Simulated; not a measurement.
# Tl2SnH4: what a guessed cell relaxes into, part 2 of 3

Where does this trial cell of Tl2SnH4 go when cell and atoms are let free?

DFT PBE, scalar-relativistic, plane waves, PAW.

## (3) A loose first relaxation

input.yaml

```yaml
crystal:
  lattice:
    - [2.06632904, 1.19299563, 5.69712284]
    - [-2.06632904, 1.19299563, 5.69712284]
    - [0.0, -2.38599126, 5.69712284]
  atoms:
    - { symbol: Tl, position: [0.15609021, 0.15609021, 0.15609021] }
    - { symbol: Tl, position: [0.84390979, 0.84390979, 0.84390979] }
    - { symbol: Sn, position: [0.0, 0.0, 0.0] }
    - { symbol: H, position: [0.5, 0.5, 0.5] }
    - { symbol: H, position: [0.5, 0.5, 0.0] }
    - { symbol: H, position: [0.0, 0.5, 0.5] }
    - { symbol: H, position: [0.5, 0.0, 0.5] }
basis:
  ecutwfc: 420
kpoints:
  mp_grid: { grid: [6, 6, 6] }
hamiltonian:
  xc: pbe
scf:
  occupations: { method: gaussian, width: 0.1 }
  lower_state_search: "off"
output:
  forces: true
  stress: true
  eigenvalues: true
relax:
  adjacent_minimum: "off"
  f_tol: 0.04
  max_steps: 70
  cell: { stress_tol: 0.4 }
```

Command:

```
> dft run input.yaml --threads 1 --pin off --max-ram 2560MiB --backend cpu --events-out ev --progress --plain --runs-dir out
```

Output:

```text
Warning: RAYON_NUM_THREADS=1 ignored (pool sized by the plan → 1); use --threads N
basis.fft_grid_basis auto: the FFT boxes are laid along the combinations [[1, 0, -1], [0, 1, -1], [0, 0, 1]] of the cell's own vectors, 4.133, 4.133 and 6.177 Å long. The dense box has 30×30×45 points. Along the cell's own vectors, as sized, it would have 45×45×45, 2.25 times as many. Of the 12 symmetry operations that the crystal satisfies within crystal.symmetry.tolerance (time reversal apart; of a slab, those that keep its plane) the dense box along the cell's own vectors carries 12, and the one as laid loses 8 of those. basis.fft_grid_basis: typed keeps the cell's own vectors: state it where this run's energies or levels are differenced outside the engine with another run's, or held beside a run that keeps those vectors.
Engine: dft, x86_64-unknown-linux-gnu
Pseudopotentials: kind: paw
Pseudopotential: Tl, paw, valence charge 13, recommended cutoff 420 eV (normal), Tl.paw
Pseudopotential: Sn, paw, valence charge 14, recommended cutoff 420 eV (normal), Sn.paw
Pseudopotential: H, paw, valence charge 1, recommended cutoff 420 eV (normal), H.paw
Functional definition: PBE
  parameter kappa = 0.804
  parameter beta = 0.06672455060314922
  exchange = pbe_x(kappa = kappa, mu = beta*pi^2/3)
  correlation = pbe_c(beta = beta)
Crystal: 7 atoms, lattice volume = 84.265 Å³
Basis set: ecut = 420 eV, 1633 PW (Γ), FFT grids on a1−a3, a2−a3, a3, exchange–correlation on 60×60×90 points (8 copies of the dense FFT grid, shifted against one another)
Bands: 29, of which v1, the nominal top of the filled ones, is band 22 counted from 1 (21 counted from 0)
Symmetry: 12 space group operations
Space group: R-3m (ITA 166), of the structure as read, at distance tolerance 4.4e-5 Å
k-points: 32 of 216
Non-local potential: Tl, projectors of the file, l = 0: 2, l = 1: 2, l = 2: 2, l = 3: 1
Non-local potential: Sn, projectors of the file, l = 0: 2, l = 1: 2, l = 2: 2, l = 3: 2
Non-local potential: H, projectors of the file, l = 0: 2, l = 1: 1
PAW form: soft (Blöchl's): semilocal exchange-correlation on the pseudo side does not see the compensation charge
PAW one-centre angular grid: Tl, 590 points (default); XC on 64 Gauss nodes
PAW one-centre angular grid: Sn, 590 points (default); XC on 64 Gauss nodes
PAW one-centre angular grid: H, 110 points (default); XC on 64 Gauss nodes
Initial density: superposition of atomic densities (neutral atoms: chi_scale 0, normalization atom), corrected by the library's trained network
Initial wavefunctions: pseudopotential atomic-orbital guess
Functional: x = pbe(κ = 0.804, μ = 0.2195149727645171), c = pbe(β = 0.06672455060314922)
SCF iter   1: F=—  HF=-28966.496140 eV  |F-HF|=—  |Δ(HF+E_count)|=         —  Δρ=1.22e-2  dr2=5.25e-1  ethr=1.77e-3  ⟨swp⟩=7.5  Hψ=4976  notcnv=0  defer=8
preconditioner: auto → Kerker (q_TF=auto, 2.448 Å⁻¹)  [metal: Δε(μ)=0.032 eV  Ē_g=16.936 eV  σ=0.100 eV  W_gap=0.18  n_scr=22 (ndim 8)  ℏωp=26.8 eV  f_vac=0.000  D(μ)=2.16/eV (n_scr^D=14)]
SCF iter   2: F=—  HF=-28966.430865 eV  |F-HF|=—  |Δ(HF+E_count)|=   6.53e-2  Δρ=4.70e-3  dr2=1.10e-1  ethr=1.19e-3  ⟨swp⟩=1.2  Hψ=1190  notcnv=0  defer=17
SCF iter   3: F=—  HF=-28966.411434 eV  |F-HF|=—  |Δ(HF+E_count)|=   1.94e-2  Δρ=2.11e-3  dr2=1.78e-2  ethr=2.50e-4  ⟨swp⟩=1.2  Hψ=892  notcnv=0  defer=21
SCF iter   4: F=—  HF=-28966.407913 eV  |F-HF|=—  |Δ(HF+E_count)|=   3.52e-3  Δρ=6.37e-4  dr2=2.55e-4  ethr=4.04e-5  ⟨swp⟩=2.0  Hψ=1006  notcnv=0  defer=21
SCF iter   5: F=—  HF=-28966.407966 eV  |F-HF|=—  |Δ(HF+E_count)|=   5.31e-5  Δρ=1.95e-4  dr2=3.68e-5  ethr=5.79e-7  ⟨swp⟩=2.0  Hψ=1639  notcnv=0  defer=28
SCF iter   6: F=—  HF=-28966.407972 eV  |F-HF|=—  |Δ(HF+E_count)|=   6.31e-6  Δρ=5.74e-5  dr2=5.16e-6  ethr=8.36e-8  ⟨swp⟩=2.0  Hψ=1603  notcnv=0  defer=46
SCF iter   7: F=—  HF=-28966.407973 eV  |F-HF|=—  |Δ(HF+E_count)|=   8.32e-7  Δρ=1.49e-5  dr2=2.53e-7  ethr=1.17e-8  ⟨swp⟩=2.0  Hψ=1581  notcnv=0  defer=46
SCF iter   8: F=-28966.407973 eV  HF=-28966.407973 eV  |F-HF|=5.46e-10  |Δ(HF+E_count)|=   8.81e-8  Δρ=3.79e-6  dr2=1.74e-8  ethr=2.27e-10  ⟨swp⟩=10.9  Hψ=4628  notcnv=0
SCF 1 converged in 8 iterations: F = -28966.407973 eV  dr2 = 1.74e-8
relax step   1: F+E_penalty+E_count = -28966.40797333 eV  Δ(F+E_penalty+E_count) = +0.000e0 eV  max|allowed force component| = 1.066e0 eV/Å  Δτ_max = 0.0000 Å  P = +38.450 GPa  Ω = 84.265 Å³  (8 SCF iters, dr2 threshold 1.00e-7 eV, accepted)
Crystal: 7 atoms, lattice volume = 96.161 Å³
Basis set: ecut = 420 eV, 1861 PW (Γ), FFT grids on a1−a3, a2−a3, a3, exchange–correlation on 60×60×90 points (8 copies of the dense FFT grid, shifted against one another)
Initial density: handed on by an earlier stage of this run
Initial wavefunctions: those handed on with the density
iter 1 solved again at ethr=2.35e-4 eV; its pass at ethr=3.10e-3 eV (dr2=1.03e-1 eV) is discarded
SCF iter   1: F=—  HF=-28968.517436 eV  |F-HF|=—  |Δ(HF+E_count)|=         —  Δρ=9.69e-3  dr2=1.06e-1  ethr=2.35e-4  ⟨swp⟩=1.3  Hψ=5899  notcnv=0
preconditioner: auto → Kerker (q_TF=auto, 2.395 Å⁻¹)  [metal: Δε(μ)=0.031 eV  Ē_g=16.236 eV  σ=0.100 eV  W_gap=0.17  n_scr=22 (ndim 8)  ℏωp=25.1 eV  f_vac=0.008  D(μ)=2.53/eV (n_scr^D=16)]
SCF iter   2: F=—  HF=-28968.498978 eV  |F-HF|=—  |Δ(HF+E_count)|=   1.85e-2  Δρ=4.79e-3  dr2=2.43e-2  ethr=2.35e-4  ⟨swp⟩=1.0  Hψ=928  notcnv=0
SCF iter   3: F=—  HF=-28968.496621 eV  |F-HF|=—  |Δ(HF+E_count)|=   2.36e-3  Δρ=1.00e-3  dr2=1.38e-3  ethr=5.51e-5  ⟨swp⟩=2.0  Hψ=1074  notcnv=0
SCF iter   4: F=—  HF=-28968.497178 eV  |F-HF|=—  |Δ(HF+E_count)|=   5.58e-4  Δρ=3.50e-4  dr2=2.00e-4  ethr=3.14e-6  ⟨swp⟩=2.2  Hψ=1196  notcnv=0
SCF iter   5: F=—  HF=-28968.497289 eV  |F-HF|=—  |Δ(HF+E_count)|=   1.11e-4  Δρ=1.21e-4  dr2=2.64e-5  ethr=4.54e-7  ⟨swp⟩=2.4  Hψ=1555  notcnv=0
SCF iter   6: F=—  HF=-28968.497300 eV  |F-HF|=—  |Δ(HF+E_count)|=   1.10e-5  Δρ=4.48e-5  dr2=2.61e-6  ethr=5.99e-8  ⟨swp⟩=2.0  Hψ=1633  notcnv=0
SCF iter   7: F=-28968.497300 eV  HF=-28968.497300 eV  |F-HF|=3.90e-8  |Δ(HF+E_count)|=   1.77e-7  Δρ=1.07e-5  dr2=1.75e-7  ethr=1.59e-9  ⟨swp⟩=7.2  Hψ=4504  notcnv=0
SCF 2 converged in 7 iterations: F = -28968.497300 eV  dr2 = 1.75e-7
relax step   2: F+E_penalty+E_count = -28968.49730014 eV  Δ(F+E_penalty+E_count) = -2.089e0 eV  max|allowed force component| = 6.961e-1 eV/Å  Δτ_max = 0.0326 Å  P = +18.046 GPa  Ω = 96.161 Å³  energy of the carried Pulay correction = -1.213e-2 eV  (7 SCF iters, dr2 threshold 7.00e-7 eV, accepted)
Crystal: 7 atoms, lattice volume = 105.604 Å³
Basis set: ecut = 420 eV, 2073 PW (Γ), FFT grids on a1−a3, a2−a3, a3, exchange–correlation on 60×60×90 points (8 copies of the dense FFT grid, shifted against one another)
iter 1 solved again at ethr=1.79e-4 eV; its pass at ethr=3.10e-3 eV (dr2=7.87e-2 eV) is discarded
SCF iter   1: F=—  HF=-28969.426099 eV  |F-HF|=—  |Δ(HF+E_count)|=         —  Δρ=6.66e-3  dr2=7.98e-2  ethr=1.79e-4  ⟨swp⟩=1.2  Hψ=5636  notcnv=0
preconditioner: auto → Kerker (q_TF=auto, 2.358 Å⁻¹)  [metal: Δε(μ)=0.051 eV  Ē_g=15.741 eV  σ=0.100 eV  W_gap=0.27  n_scr=28 (ndim 8)  ℏωp=24.0 eV  f_vac=0.008  D(μ)=2.34/eV (n_scr^D=14)]
SCF iter   2: F=—  HF=-28969.412892 eV  |F-HF|=—  |Δ(HF+E_count)|=   1.32e-2  Δρ=3.40e-3  dr2=2.17e-2  ethr=1.79e-4  ⟨swp⟩=1.0  Hψ=929  notcnv=0
SCF iter   3: F=—  HF=-28969.409068 eV  |F-HF|=—  |Δ(HF+E_count)|=   3.82e-3  Δρ=7.05e-4  dr2=1.34e-3  ethr=4.94e-5  ⟨swp⟩=1.9  Hψ=998  notcnv=0
SCF iter   4: F=—  HF=-28969.409098 eV  |F-HF|=—  |Δ(HF+E_count)|=   2.97e-5  Δρ=2.08e-4  dr2=8.73e-5  ethr=3.04e-6  ⟨swp⟩=2.1  Hψ=1059  notcnv=0
SCF iter   5: F=—  HF=-28969.409124 eV  |F-HF|=—  |Δ(HF+E_count)|=   2.62e-5  Δρ=8.05e-5  dr2=1.45e-5  ethr=1.98e-7  ⟨swp⟩=2.9  Hψ=1601  notcnv=0
SCF iter   6: F=—  HF=-28969.409129 eV  |F-HF|=—  |Δ(HF+E_count)|=   5.23e-6  Δρ=2.76e-5  dr2=1.32e-6  ethr=3.29e-8  ⟨swp⟩=2.0  Hψ=1408  notcnv=0
SCF iter   7: F=-28969.409130 eV  HF=-28969.409130 eV  |F-HF|=5.66e-8  |Δ(HF+E_count)|=   2.64e-7  Δρ=8.35e-6  dr2=1.32e-7  ethr=1.59e-9  ⟨swp⟩=6.9  Hψ=4108  notcnv=0
SCF 3 converged in 7 iterations: F = -28969.409130 eV  dr2 = 1.32e-7
relax step   3: F+E_penalty+E_count = -28969.40912975 eV  Δ(F+E_penalty+E_count) = -9.118e-1 eV  max|allowed force component| = 9.338e-1 eV/Å  Δτ_max = 0.0733 Å  P = +9.178 GPa  Ω = 105.604 Å³  energy of the carried Pulay correction = -2.068e-2 eV  (7 SCF iters, dr2 threshold 7.00e-7 eV, accepted)
[... from here on, the SCF cycles and remarks between the steps are left out ...]
relax step   4: F+E_penalty+E_count = -28970.03146666 eV  Δ(F+E_penalty+E_count) = -6.223e-1 eV  max|allowed force component| = 7.790e-1 eV/Å  Δτ_max = 0.1147 Å  P = +4.334 GPa  Ω = 112.911 Å³  energy of the carried Pulay correction = -2.675e-2 eV  (6 SCF iters, dr2 threshold 7.00e-7 eV, accepted)
relax step   5: F+E_penalty+E_count = -28970.49139299 eV  Δ(F+E_penalty+E_count) = -4.599e-1 eV  max|allowed force component| = 2.929e-1 eV/Å  Δτ_max = 0.1157 Å  P = +1.629 GPa  Ω = 117.637 Å³  energy of the carried Pulay correction = -3.044e-2 eV  (5 SCF iters, dr2 threshold 7.00e-7 eV, accepted)
relax step   6: F+E_penalty+E_count = -28970.82617911 eV  Δ(F+E_penalty+E_count) = -3.348e-1 eV  max|allowed force component| = 1.409e-1 eV/Å  Δτ_max = 0.0688 Å  P = +0.072 GPa  Ω = 119.094 Å³  energy of the carried Pulay correction = -3.155e-2 eV  (6 SCF iters, dr2 threshold 7.00e-7 eV, accepted)
relax step   7: F+E_penalty+E_count = -28971.06843700 eV  Δ(F+E_penalty+E_count) = -2.423e-1 eV  max|allowed force component| = 9.736e-2 eV/Å  Δτ_max = 0.0549 Å  P = -0.954 GPa  Ω = 117.542 Å³  energy of the carried Pulay correction = -3.037e-2 eV  (6 SCF iters, dr2 threshold 7.00e-7 eV, accepted)
relax step   8: F+E_penalty+E_count = -28971.15553334 eV  Δ(F+E_penalty+E_count) = -8.710e-2 eV  max|allowed force component| = 5.105e-2 eV/Å  Δτ_max = 0.0589 Å  P = -1.833 GPa  Ω = 113.842 Å³  energy of the carried Pulay correction = -2.749e-2 eV  (6 SCF iters, dr2 threshold 7.00e-7 eV, accepted)
relax step   9: F+E_penalty+E_count = -28971.17200769 eV  Δ(F+E_penalty+E_count) = -1.647e-2 eV  max|allowed force component| = 2.290e-2 eV/Å  Δτ_max = 0.0009 Å  P = -0.685 GPa  Ω = 111.566 Å³  energy of the carried Pulay correction = -2.566e-2 eV  (5 SCF iters, dr2 threshold 7.00e-7 eV, accepted)
relax step  10: F+E_penalty+E_count = -28971.17635275 eV  Δ(F+E_penalty+E_count) = -4.345e-3 eV  max|allowed force component| = 8.916e-4 eV/Å  Δτ_max = 0.0077 Å  P = +0.037 GPa  Ω = 111.089 Å³  energy of the carried Pulay correction = -2.528e-2 eV  (4 SCF iters, dr2 threshold 7.00e-7 eV, accepted)
relax step  11: F+E_penalty+E_count = -28971.49541681 eV  Δ(F+E_penalty+E_count) = -3.191e-1 eV  max|allowed force component| = 5.984e-2 eV/Å  Δτ_max = 0.0000 Å  P = +3.208 GPa  Ω = 111.089 Å³  stress off target by 8.59e0 GPa  SCF on the basis re-selected at this cell (its energy is not comparable with the rows above)  (7 SCF iters)
relax step  12: F+E_penalty+E_count = -28971.67890704 eV  Δ(F+E_penalty+E_count) = -1.835e-1 eV  max|allowed force component| = 6.203e-2 eV/Å  Δτ_max = 0.0273 Å  P = +2.062 GPa  Ω = 113.383 Å³  energy of the carried Pulay correction = -1.317e-3 eV  (6 SCF iters, dr2 threshold 7.00e-7 eV, accepted)
relax step  13: F+E_penalty+E_count = -28971.79492314 eV  Δ(F+E_penalty+E_count) = -1.160e-1 eV  max|allowed force component| = 4.841e-2 eV/Å  Δτ_max = 0.0279 Å  P = +1.038 GPa  Ω = 116.064 Å³  energy of the carried Pulay correction = -2.996e-3 eV  (6 SCF iters, dr2 threshold 7.00e-7 eV, accepted)
relax step  14: F+E_penalty+E_count = -28971.85736007 eV  Δ(F+E_penalty+E_count) = -6.244e-2 eV  max|allowed force component| = 7.863e-2 eV/Å  Δτ_max = 0.0322 Å  P = +0.520 GPa  Ω = 117.613 Å³  energy of the carried Pulay correction = -3.845e-3 eV  (6 SCF iters, dr2 threshold 7.00e-7 eV, accepted)
relax step  15: F+E_penalty+E_count = -28971.87124737 eV  Δ(F+E_penalty+E_count) = -1.389e-2 eV  max|allowed force component| = 1.005e-2 eV/Å  Δτ_max = 0.0039 Å  P = +0.138 GPa  Ω = 119.228 Å³  energy of the carried Pulay correction = -4.885e-3 eV  (6 SCF iters, dr2 threshold 7.00e-7 eV, accepted)
relax step  16: F+E_penalty+E_count = -28971.88180294 eV  Δ(F+E_penalty+E_count) = -1.056e-2 eV  max|allowed force component| = 1.102e-2 eV/Å  Δτ_max = 0.0000 Å  P = +0.192 GPa  Ω = 119.228 Å³  stress off target by 4.90e-1 GPa  SCF on the basis re-selected at this cell (its energy is not comparable with the rows above)  (5 SCF iters)
relax step  17: F+E_penalty+E_count = -28971.88313593 eV  Δ(F+E_penalty+E_count) = -1.333e-3 eV  max|allowed force component| = 5.288e-3 eV/Å  Δτ_max = 0.0022 Å  P = +0.006 GPa  Ω = 120.135 Å³  energy of the carried Pulay correction = -5.121e-4 eV  (4 SCF iters, dr2 threshold 6.00e-7 eV, accepted)
iter 1 solved again at ethr=3.12e-7 eV; its pass at ethr=3.10e-3 eV (dr2=1.37e-4 eV) is discarded
SCF iter   1: F=—  HF=-28971.883586 eV  |F-HF|=—  |Δ(HF+E_count)|=         —  Δρ=4.40e-5  dr2=5.67e-7  ethr=3.12e-7  ⟨swp⟩=3.0  Hψ=6807  notcnv=0
preconditioner: auto → LDOS  [metal: Δε(μ)=0.012 eV  Ē_g=14.811 eV  σ=0.100 eV  W_gap=0.07  n_scr=30 (ndim 8)  ℏωp=22.5 eV  f_vac=0.017  D(μ)=2.35/eV (n_scr^D=16)  β→1.0]
SCF iter   2: F=—  HF=-28971.883626 eV  |F-HF|=—  |Δ(HF+E_count)|=   3.99e-5  Δρ=9.85e-6  dr2=2.54e-7  ethr=1.29e-9  ⟨swp⟩=2.1  Hψ=1634  notcnv=0
SCF iter   3: F=—  HF=-28971.883625 eV  |F-HF|=—  |Δ(HF+E_count)|=   4.81e-8  Δρ=5.37e-6  dr2=4.35e-8  ethr=5.78e-10  ⟨swp⟩=2.0  Hψ=1457  notcnv=0
SCF iter   4: F=—  HF=-28971.883625 eV  |F-HF|=—  |Δ(HF+E_count)|=   1.04e-7  Δρ=2.97e-6  dr2=6.01e-9  ethr=9.88e-11  ⟨swp⟩=2.0  Hψ=1324  notcnv=0
SCF iter   5: F=-28971.883626 eV  HF=-28971.883625 eV  |F-HF|=9.66e-9  |Δ(HF+E_count)|=   9.89e-8  Δρ=9.22e-7  dr2=6.98e-10  ethr=1.02e-11  ⟨swp⟩=5.3  Hψ=3483  notcnv=0
SCF 18 converged in 5 iterations: F = -28971.883626 eV  dr2 = 6.98e-10
relax step  18: F+E_penalty+E_count = -28971.88362550 eV  Δ(F+E_penalty+E_count) = -4.896e-4 eV  max|allowed force component| = 5.318e-3 eV/Å  Δτ_max = 0.0000 Å  P = +0.005 GPa  Ω = 120.135 Å³  stress off target by 1.61e-1 GPa  SCF on the basis re-selected at this cell (its energy is not comparable with the rows above)  (5 SCF iters)
basis re-selected at this cell: Δ(F+E_penalty+E_count) = -4.896e-4 eV, ΔP = -0.000 GPa vs the last step (what re-selecting the basis moved, of the pressure what is left beyond the Pulay correction that the steps carried, after the strain that the cell walked since its last selection, with what the two solves' SCF thresholds leave and, on support functions, any second-order correction that the steps lacked; it is no measure of the basis error at this ecutwfc). This SCF's stress stands 1.61e-1 GPa from its target on what of the cell is left free (relax.cell.stress_tol is 4.00e-1 GPa) and its largest allowed force component is 5.32e-3 eV/Å (relax.f_tol is 4.00e-2 eV/Å): within both
SCF converged after 5 iterations
Free energy (F): -28971.883626 eV
Harris-Foulkes:  -28971.883625 eV  (|F-HF|=9.66e-9)
Internal energy: -28971.871861 eV  (E = F + TS)
E sigma→0 (E₀):  -28971.877743 eV
Entropy (-TS):   -0.011764 eV (-1.681 meV/atom)
Fermi energy:    7.059930 eV
--- Per-component energies (eV) ---
  E_band       = -206.063820
  E_kinetic    = 903.894157
  E_local      = -3278.662095  (includes V_loc(G=0)·N_el)
  E_nonlocal   = 608.248539
  E_hartree    = 1445.618290
  E_xc         = -876.146935
  E_vxc        = -422.174638  (∫ρ·V_xc dr)
  E_paw        = -24469.959055  (= ΣΔE_a)
  E_vpaw       = -908.602451  (= ΣTr[D̂ρ^β])
  E_aug_tail   = -0.004064  (compensation charges beyond the density's cutoff)
  E_ewald      = -3304.860698
  E_smearing   = -0.011764  (= −TS)
  E_closure    = -0.000000  (closes the sum)
  Σ components = -28971.883626   (vs F -28971.883626, Δ=0.00e0)
--- Forces (eV/Å), atoms counted from 1 ---
  atom   1  Tl    -0.00000000     0.00000000     0.00531774
  atom   2  Tl     0.00000000    -0.00000000    -0.00531774
  atom   3  Sn    -0.00000000     0.00000000     0.00000000
  atom   4  H      0.00000000     0.00000000     0.00000000
  atom   5  H      0.00000000    -0.00000000     0.00000000
  atom   6  H      0.00000000    -0.00000000    -0.00000000
  atom   7  H      0.00000000     0.00000000     0.00000000
  max |Σ_I F_I| component: 9.25e-18 eV/Å
--- Stress (GPa, compression-positive) ---
       -0.072618      -0.000000      -0.000000
       -0.000000      -0.072618       0.000000
       -0.000000       0.000000       0.161276
  P = ⅓ Tr σ = 0.0053 GPa (0.053 kbar)
--- Band table (eV; the first three rows and the last of 32) ---
  k-point 0: bands = ["-14.8648", "-14.7742", "-14.7742", "-14.7595", "-14.7595", "-4.6870", "-4.6809", "-4.6809", "-4.6167", "-4.5895", "-4.5895", "-4.3840", "-4.3840", "-4.2394", "-4.2394", "-3.8519", "-1.8818", "0.8630", "5.7833", "6.8380", "6.8380", "7.0397", "8.9164", "8.9936", "8.9936", "10.4785", "11.7239", "11.7239", "13.1830"]
  k-point 1: bands = ["-14.8562", "-14.7723", "-14.7624", "-14.7603", "-14.7586", "-4.7244", "-4.6737", "-4.6437", "-4.6014", "-4.5487", "-4.5366", "-4.4027", "-4.3793", "-4.2895", "-4.2336", "-3.5644", "-1.4948", "1.1401", "4.5600", "5.7544", "5.7991", "7.2288", "7.7185", "8.6979", "10.0184", "10.4773", "10.7845", "12.1479", "13.0671"]
  k-point 2: bands = ["-14.8429", "-14.7683", "-14.7646", "-14.7618", "-14.7274", "-4.7340", "-4.7035", "-4.6696", "-4.5582", "-4.4811", "-4.4573", "-4.4270", "-4.3605", "-4.3269", "-4.2279", "-2.6128", "-0.3938", "1.5347", "1.8892", "4.4969", "4.6405", "6.6489", "7.5380", "7.8147", "9.5123", "9.6076", "10.4866", "12.2829", "12.6423"]
  k-point 31: bands = ["-14.8648", "-14.7742", "-14.7742", "-14.7595", "-14.7595", "-4.7744", "-4.6821", "-4.6821", "-4.5892", "-4.5892", "-4.4612", "-4.3848", "-4.3848", "-4.2376", "-4.2376", "-3.8838", "-2.1242", "1.7306", "3.9162", "6.8379", "6.8379", "8.1280", "8.9510", "8.9510", "9.2415", "12.0275", "12.0700", "12.0700", "12.4237"]
--- Relaxed structure (15 steps of the walk, 15 accepted, 3 SCFs on fresh bases) ---
  F+E_penalty+E_count = -28971.88362550 eV   max|allowed force component| = 5.318e-3 eV/Å   (the final SCF, on the basis selected at the relaxed cell)
  cell:  # Å, volume = 120.1348 Å³
    - [2.00814981680469, 1.1594058373052856, 8.599754710712189]
    - [-2.00814981680469, 1.1594058373052856, 8.599754710712189]
    - [-1.5464789561567896e-32, -2.318811674610571, 8.599754710712189]
  atoms:
    - { symbol: Tl, position: [0.12065312015192871, 0.12065312015192871, 0.12065312015192871] }
    - { symbol: Tl, position: [0.8793468798480717, 0.8793468798480717, 0.8793468798480717] }
    - { symbol: Sn, position: [5.437341935242056e-19, 5.437341935242042e-19, 5.437341935242051e-19] }
    - { symbol: H, position: [0.5000000000000002, 0.5000000000000002, 0.5000000000000002] }
    - { symbol: H, position: [0.5, 0.5, 0.0] }
    - { symbol: H, position: [0.0, 0.5, 0.5] }
    - { symbol: H, position: [0.5, 0.0, 0.5] }
```

It took 2.4 min on 1 thread of Intel Xeon Platinum 8259CL at 2.50GHz (Skylake/Cascade Lake), shared host; peak memory 0.49 GiB.

Relaxation path:

```csv
step,energy from step 1 (eV/cell),largest force component (eV/Å),pressure (GPa),volume (Å³)
1,0.0000,1.0656,38.45,84.26
2,-2.0893,0.6961,18.05,96.16
3,-3.0012,0.9338,9.18,105.60
4,-3.6235,0.7790,4.33,112.91
5,-4.0834,0.2929,1.63,117.64
6,-4.4182,0.1409,0.07,119.09
7,-4.6605,0.0974,-0.95,117.54
8,-4.7476,0.0510,-1.83,113.84
9,-4.7640,0.0229,-0.69,111.57
10,-4.7684,0.0009,0.04,111.09
11,-5.0874,0.0598,3.21,111.09
12,-5.2709,0.0620,2.06,113.38
13,-5.3870,0.0484,1.04,116.06
14,-5.4494,0.0786,0.52,117.61
15,-5.4633,0.0101,0.14,119.23
16,-5.4738,0.0110,0.19,119.23
17,-5.4752,0.0053,0.01,120.13
18,-5.4757,0.0053,0.01,120.13
```

Step 1 is the start. Steps 11, 16, 18 each repeat the geometry before them on a plane-wave basis chosen anew, so the energy can jump there without any move.

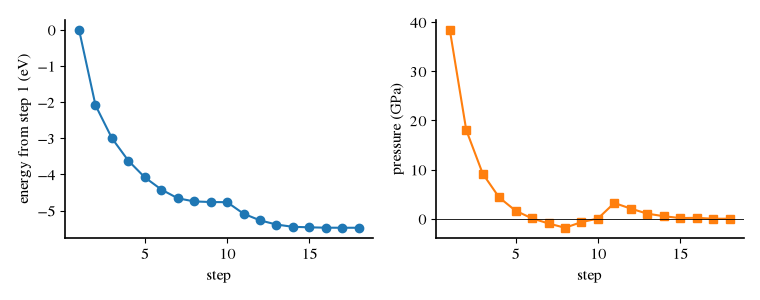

Energy and pressure along the relaxation.

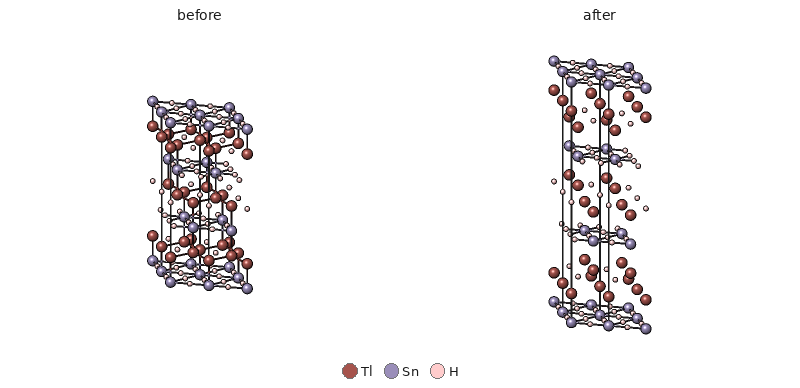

The structure before (left) and after (right) the relaxation, drawn at the same scale.

Lengths and angles in the start's conventional setting:

|  | before | after | change |
| --- | --- | --- | --- |
| a (Å) | 4.133 | 4.016 | -2.8 % |
| b (Å) | 4.133 | 4.016 | -2.8 % |
| c (Å) | 17.091 | 25.799 | +50.9 % |
| volume (Å³/atom) | 12.04 | 17.16 | +42.6 % |
| shortest distance (Å) | 2.066 | 2.008 | -2.8 % |
| space group (0.01 Å) | R-3m | R-3m | same |

Forces and stress were held to the start's 12 operations: a distortion of lower symmetry was not tested.

[end of part 2 of 3]
